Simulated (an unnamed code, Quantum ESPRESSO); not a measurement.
# Equation of state of zinc blende InSb

How stiff is zinc blende InSb under hydrostatic load? Each row scales the relaxed cell evenly and relaxes the atoms. The phase is followed to these pressures whether or not it stays the stable one.

Calculated with Quantum ESPRESSO 7.5, PBEsol, PseudoDojo 0.4.1 norm-conserving potentials, cutoff 1170 eV, Fermi–Dirac smearing 0.02 eV, k-mesh 7×7×7, no spin polarisation, no spin-orbit coupling.

Reference cell, relaxed at zero pressure with PBEsol (F-43m): a = 4.6124 Å, b = 4.6124 Å, c = 4.6124 Å, α = 60.00°, β = 60.00°, γ = 60.00°.

```csv
atom,x,y,z
Sb,0.7500,0.7500,0.7500
In,0.0000,0.0000,0.0000
```

```
V (Å³/atom)    V/V0  P (GPa)  E − E0 (meV/atom)
    32.6116  0.9400    3.083               18.9
    33.3054  0.9600    1.938                8.1
    33.9993  0.9800    0.915                2.0
    36.0809  1.0400   −1.527                6.8
    36.7747  1.0600   −2.167               14.8
```

V0 = 34.6931 Å³ an atom, where the residual pressure P0 is +0.003 GPa. **Question.** Fit the Birch–Murnaghan law and give the pressure and the energy at V = 35.3870 Å³ an atom, a row left out above.

With the Eulerian strain f = ½[(V0/V)^(2/3) − 1] and F = (P − P0)/[3f(1 + 2f)^(5/2)], the third-order law is the line F = B0 + (3/2) B0 (B′ − 4) f.

```csv
f,F (GPa)
0.02106,43.98
0.01379,43.68
0.00678,43.36
−0.01290,42.19
−0.01905,41.84
```

A straight line through the 5 rows: the means are 0.001936 for f and 43.01 for F, Σ(Δx)² = 0.00119 and ΣΔxΔy = 0.06491, so the slope is 0.06491/0.00119 = 54.533 and the intercept 43.01 − (54.533)(0.001936) = 42.904.

Hence B0 = 42.9 GPa and B′ = 4 + (54.5)/(1.5 × 42.9) = 4.85. For the withheld volume f = −0.00656, F = 42.55 GPa and P = −0.81 GPa. The run itself gives −0.81 GPa, so the estimate misses by 0.00 GPa, a rounding's worth.

Integrating the same law gives E − E0 = (9/2) B0 V0 f²[1 + (B′ − 4) f] + P0(V0 − V), with 1 GPa Å³ = 6.2415 meV: 1.8 meV an atom. The run itself gives 1.8 meV, so the estimate misses by 0.0 meV, a rounding's worth.

The same fit over all rows at other levels or in other programs gives B0 = 47 GPa with LDA (Quantum ESPRESSO, GBRV) and 43 GPa with PBEsol (unnamed code).

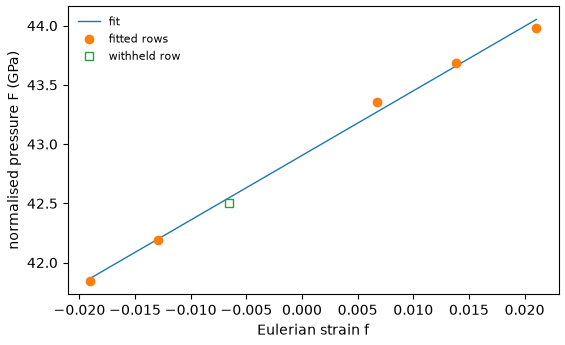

The fitted law, the rows behind it and the withheld row.

Measured cost of this study's runs, whether or not they are used above (InSb, 2 atoms), on shared hosts:

| program | run | level | k-mesh | cutoff | hardware | runs | wall time |
| --- | --- | --- | --- | --- | --- | --- | --- |
| unnamed code | cell relaxation | PBEsol | 7×7×7 | 600 eV | 8 threads of Arm Neoverse V1 | 1 | 2.9 s |
| unnamed code | relaxation of atoms | PBEsol | 7×7×7 | 600 eV | 8 threads of Arm Neoverse V1 | 7 | 0.78 to 1.4 s each |

[Logs are printed without paths, hosts, clocks, repeated set-up lines and the standing remarks that a program may print on its own settings, such as how far it seeks lower states.]
